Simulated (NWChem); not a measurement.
**Run report: GeNH₃ClF, GW calculation (part 1 of 4)**

GeNH₃ClF, computed with G0W0 (PBE0)/3-21G, RKS (NWChem 7.3.0).

The geometry comes from this level: PBE0-D4/def2-TZVP.

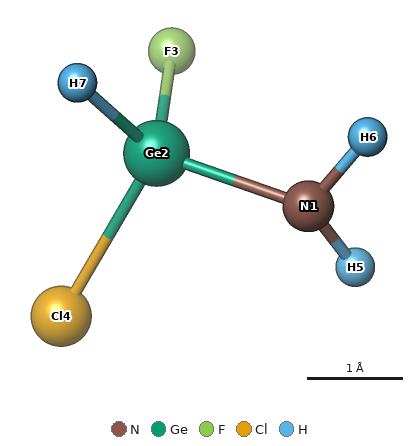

*The structure (ball-and-stick view, seen at a tilt; atoms are numbered from 1 in the order of the input). Sticks mark near contacts.*

Bond lengths as drawn: Cl–Ge 2.13 Å, F–Ge 1.74 Å, Ge–H 1.52 Å, Ge–N 1.80 Å and H–N 1.01 Å.

## Input
```
start clfgeh3n
title "ClFGeH3N"
memory 2200 mb
geometry units angstrom noautoz
 N       -0.588700       1.020200      -0.150600
 Ge       0.392900      -0.492200      -0.136800
 F        1.169400      -0.760300       1.394300
 Cl      -0.962200      -2.118500      -0.367300
 H       -1.430800       0.987400       0.406400
 H       -0.080300       1.872400       0.039300
 H        1.499500      -0.509000      -1.185400
end
basis spherical bse
 * library 3-21G
end
basis "ri basis" spherical bse
 * library def2-SVP-RIFIT
end
dft
 xc pbe0
 grid fine
 convergence energy 1e-07
 direct
 maxiter 150
 mulliken
end
gw
 method cdgw
 states alpha occ 5 vir 1
 rpa
end
task dft gw
```

Machine: 1 thread of Intel Xeon (Granite Rapids), 16 GiB of memory available, shared host.

Launched with:
```bash
nwchem clfgeh3n.nw > clfgeh3n.out
```

## Output
```
Northwest Computational Chemistry Package (NWChem) 7.3.0
             --------------------------------------------------------

           Job information
           ---------------

    nwchem branch   = 7.3.0
    use scalapack   = T
    input           = clfgeh3n.nw
    prefix          = clfgeh3n.
    data base       = ./clfgeh3n.db
    status          = startup
    nproc           =        1

           Memory information
           ------------------

    heap     =     72089598 doubles =      550.0 Mbytes
    stack    =     72089595 doubles =      550.0 Mbytes
    global   =    144179200 doubles =     1100.0 Mbytes (distinct from heap & stack)
    total    =    288358393 doubles =     2200.0 Mbytes
    verify   = yes
    hardfail = no

           Directory information
           ---------------------

  0 permanent = .
  0 scratch   = .

                                NWChem Input Module
                                -------------------

                                     ClFGeH3N
                                     --------

 Scaling coordinates for geometry "geometry" by  1.889725989
 (inverse scale =  0.529177249)

 C1  symmetry detected

                             Geometry "geometry" -> ""
                             -------------------------

 Output coordinates in angstroms (scale by  1.889725989 to convert to a.u.)

  No.       Tag          Charge          X              Y              Z
 ---- ---------------- ---------- -------------- -------------- --------------
    1 N                    7.0000    -1.49072361    -1.01738765    -0.44201855
    2 Ge                  32.0000     0.00793333    -0.33506715     0.29252135
    3 F                    9.0000     1.44932230    -0.95564130    -0.45338926
    4 Cl                  17.0000     0.01591101     1.75211237    -0.12925577
    5 H                    1.0000    -1.69212741    -0.69497068    -1.37793578
    6 H                    1.0000    -1.58172380    -2.02248904    -0.39439946
    7 H                    1.0000     0.14066185    -0.62381639     1.78363328

      Atomic Mass
      -----------

      N                 14.003070
      Ge                73.921900
      F                 18.998400
      Cl                34.968850
      H                  1.007825

 Effective nuclear repulsion energy (a.u.)     393.2395431761

            Nuclear Dipole moment (a.u.)
            ----------------------------
        X                 Y               Z
 ---------------- ---------------- ----------------
    -0.0000000000    -0.0000000000    -0.0000000000

            XYZ format geometry
            -------------------
     7
 geometry
 N                    -1.49072361    -1.01738765    -0.44201855
 Ge                    0.00793333    -0.33506715     0.29252135
 F                     1.44932230    -0.95564130    -0.45338926
 Cl                    0.01591101     1.75211237    -0.12925577
 H                    -1.69212741    -0.69497068    -1.37793578
 H                    -1.58172380    -2.02248904    -0.39439946
 H                     0.14066185    -0.62381639     1.78363328

 ==============================================================================
                                internuclear distances
 ------------------------------------------------------------------------------
       center one      |      center two      | atomic units |  angstroms
 ------------------------------------------------------------------------------
    2 Ge               |   1 N                |     3.40732  |     1.80308
    3 F                |   2 Ge               |     3.28350  |     1.73755
    4 Cl               |   2 Ge               |     4.02395  |     2.12938
    5 H                |   1 N                |     1.90896  |     1.01018
    6 H                |   1 N                |     1.90926  |     1.01034
    7 H                |   2 Ge               |     2.88108  |     1.52460
 ------------------------------------------------------------------------------
                         number of included internuclear distances:          6
 ==============================================================================

 ==============================================================================
                                 internuclear angles
 ------------------------------------------------------------------------------
        center 1       |       center 2       |       center 3       |  degrees
 ------------------------------------------------------------------------------
    2 Ge               |   1 N                |   5 H                |   114.98
    2 Ge               |   1 N                |   6 H                |   115.60
    5 H                |   1 N                |   6 H                |   110.07
    1 N                |   2 Ge               |   3 F                |   112.30
    1 N                |   2 Ge               |   4 Cl               |   107.06
    1 N                |   2 Ge               |   7 H                |   113.52
    3 F                |   2 Ge               |   4 Cl               |   105.18
    3 F                |   2 Ge               |   7 H                |   106.26
    4 Cl               |   2 Ge               |   7 H                |   112.27
 ------------------------------------------------------------------------------
                            number of included internuclear angles:          9
 ==============================================================================

 Summary of "ao basis" -> "" (spherical)
 ------------------------------------------------------------------------------
       Tag                 Description            Shells   Functions and Types
 ---------------- ------------------------------  ------  ---------------------
 *                           3-21G                    on all atoms

 Summary of "ri basis" -> "" (spherical)
 ------------------------------------------------------------------------------
       Tag                 Description            Shells   Functions and Types
 ---------------- ------------------------------  ------  ---------------------
 *                       def2-SVP-RIFIT               on all atoms

                                 NWChem GW Module
                                 ----------------

                                     ClFGeH3N

                                 NWChem DFT Module
                                 -----------------

                                     ClFGeH3N

                      Basis "ao basis" -> "ao basis" (spherical)
                      -----
  [basis functions not shown]

 Summary of "ao basis" -> "ao basis" (spherical)
 ------------------------------------------------------------------------------
       Tag                 Description            Shells   Functions and Types
 ---------------- ------------------------------  ------  ---------------------
 N                           3-21G                   5        9   3s2p
 Ge                          3-21G                  10       22   5s4p1d
 F                           3-21G                   5        9   3s2p
 Cl                          3-21G                   7       13   4s3p
 H                           3-21G                   2        2   2s

 Summary of "ao basis" -> "ao basis" (spherical)
 ------------------------------------------------------------------------------
       Tag                 Description            Shells   Functions and Types
 ---------------- ------------------------------  ------  ---------------------
 N                           3-21G                   5        9   3s2p
 Ge                          3-21G                  10       22   5s4p1d
 F                           3-21G                   5        9   3s2p
 Cl                          3-21G                   7       13   4s3p
 H                           3-21G                   2        2   2s

  Caching 1-el integrals

            General Information
            -------------------
          SCF calculation type: DFT
          Wavefunction type:  closed shell.
          No. of atoms     :     7
          No. of electrons :    68
           Alpha electrons :    34
            Beta electrons :    34
          Charge           :     0
          Spin multiplicity:     1
          Use of symmetry is: off; symmetry adaption is: off
          Maximum number of iterations: 150
          This is a Direct SCF calculation.
          AO basis - number of functions:    59
                     number of shells:    33
          Convergence on energy requested:  1.00D-07
          Convergence on density requested:  1.00D-05
          Convergence on gradient requested:  5.00D-04

              XC Information
              --------------
                         PBE0 Method XC Functional
                     Hartree-Fock (Exact) Exchange  0.250
          PerdewBurkeErnzerhof Exchange Functional  0.750
            Perdew 1991 LDA Correlation Functional  1.000 local
           PerdewBurkeErnz. Correlation Functional  1.000 non-local

             Grid Information
             ----------------
          Grid used for XC integration:  fine
          Radial quadrature: Mura-Knowles
          Angular quadrature: Lebedev.
          Tag              B.-S. Rad. Rad. Pts. Rad. Cut. Ang. Pts.
          ---              ---------- --------- --------- ---------
          N                   0.65       70           9.0       590
          Ge                  1.25      140           8.0       974
          F                   0.50       70           8.0       590
          Cl                  1.00      123          10.0       770
          H                   0.35       60          11.0       590
          Grid pruning is: on
          Number of quadrature shells:   583
          Spatial weights used:  Erf1

          Convergence Information
          -----------------------
          Convergence aids based upon iterative change in
          total energy or number of iterations.
          Levelshifting, if invoked, occurs when the
          HOMO/LUMO gap drops below (HL_TOL):  1.00D-02
          DIIS, if invoked, will attempt to extrapolate
          using up to (NFOCK): 10 stored Fock matrices.

                    Damping( 0%)  Levelshifting(0.5)       DIIS
                  --------------- ------------------- ---------------
          dE  on:    start            ASAP                start
          dE off:    2 iters        150 iters           150 iters

      Screening Tolerance Information
      -------------------------------
          Density screening/tol_rho:  1.00D-10
          AO Gaussian exp screening on grid/accAOfunc:  16
          CD Gaussian exp screening on grid/accCDfunc:  20
          XC Gaussian exp screening on grid/accXCfunc:  20
          Schwarz screening/accCoul:  1.00D-08

      Superposition of Atomic Density Guess
      -------------------------------------

 Sum of atomic energies:       -2676.92421280

      Non-variational initial energy
      ------------------------------

 Total energy =   -2677.877783
 1-e energy   =   -4515.807101
 2-e energy   =    1444.689775
 HOMO         =      -0.348977
 LUMO         =       0.068625

   Time after variat. SCF:      0.1

     ---------------------------------------------
      Total Density - Mulliken Population Analysis
     ---------------------------------------------

    Atom       Charge   Shell Charges
 -----------   ------   -------------------------------------------------------
    1 N    7     8.21   1.99  0.40  1.93  1.31  2.58
    2 Ge  32    30.26   2.00  2.00  5.99  2.00  5.95  0.68  0.95  0.35  0.38  9.97
    3 F    9     9.66   1.98  0.46  2.63  1.51  3.08
    4 Cl  17    17.58   2.00  1.96  5.91  1.13  3.13  0.89  2.56
    5 H    1     0.60   0.37  0.23
    6 H    1     0.59   0.36  0.23
    7 H    1     1.10   0.38  0.72
   Time prior to 1st pass:      0.1

 Grid_pts file          = ./clfgeh3n.gridpts.0
 Record size in doubles =  12289        No. of grid_pts per rec  =   3070
 Max. records in memory =    205        Max. recs in file   = *********

           Memory utilization after 1st SCF pass:
           Heap Space remaining (MW):       36.01            36012662
          Stack Space remaining (MW):       72.09            72089084

   convergence    iter        energy       DeltaE   RMS-Dens  Diis-err    time
 ---------------- ----- ----------------- --------- --------- ---------  ------
 d= 0,ls=0.0,diis     1  -2679.9216216919 -3.07D+03  2.82D-02  7.96D-01     0.7
 d= 0,ls=0.0,diis     2  -2679.9001146157  2.15D-02  1.47D-02  1.37D+00     1.2
 d= 0,ls=0.0,diis     3  -2680.0196786731 -1.20D-01  3.06D-03  3.59D-02     1.7
 d= 0,ls=0.0,diis     4  -2680.0216572059 -1.98D-03  1.20D-03  1.04D-02     2.2
 d= 0,ls=0.0,diis     5  -2680.0228232880 -1.17D-03  2.73D-04  2.98D-04     2.7
  Resetting Diis
 d= 0,ls=0.0,diis     6  -2680.0228583052 -3.50D-05  7.70D-05  2.36D-05     3.2
 d= 0,ls=0.0,diis     7  -2680.0228613799 -3.07D-06  2.31D-05  5.86D-07     3.7
 d= 0,ls=0.0,diis     8  -2680.0228614049 -2.50D-08  1.07D-05  5.22D-07     4.2
 d= 0,ls=0.0,diis     9  -2680.0228614702 -6.53D-08  1.87D-06  2.21D-08     4.7

         Total DFT energy =    -2680.022861470195
      One electron energy =    -4514.997648714121
           Coulomb energy =     1566.951343450969
    Exchange-Corr. energy =     -125.216099383125
 Nuclear repulsion energy =      393.239543176083

 Numeric. integr. density =       67.999999553817

     Total iterative time =      4.6s

                       DFT Final Molecular Orbital Analysis
                       ------------------------------------

 Vector    1  Occ=2.000000D+00  E=-3.966118D+02
              MO Center=  7.9D-03, -3.4D-01,  2.9D-01, r^2= 8.8D-04
   Bfn.  Coefficient  Atom+Function         Bfn.  Coefficient  Atom+Function
  ----- ------------  ---------------      ----- ------------  ---------------
    10      0.983781  2 Ge s                 11      0.055397  2 Ge s

 Vector    2  Occ=2.000000D+00  E=-1.009918D+02
              MO Center=  1.6D-02,  1.8D+00, -1.3D-01, r^2= 3.2D-03
   Bfn.  Coefficient  Atom+Function         Bfn.  Coefficient  Atom+Function
  ----- ------------  ---------------      ----- ------------  ---------------
    41      0.985782  4 Cl s                 42      0.053559  4 Cl s

 Vector    3  Occ=2.000000D+00  E=-4.976195D+01
              MO Center=  8.0D-03, -3.3D-01,  2.9D-01, r^2= 1.5D-02
   Bfn.  Coefficient  Atom+Function         Bfn.  Coefficient  Atom+Function
  ----- ------------  ---------------      ----- ------------  ---------------
    11      1.017209  2 Ge s                 10     -0.327691  2 Ge s
    15      0.050601  2 Ge s
```

Cost: the NWChem run behind this (7 atoms in its input) needed 7.2 s on one thread of Intel Xeon 6975P-C (Granite Rapids). The machine was shared with other jobs, which can slow a run.
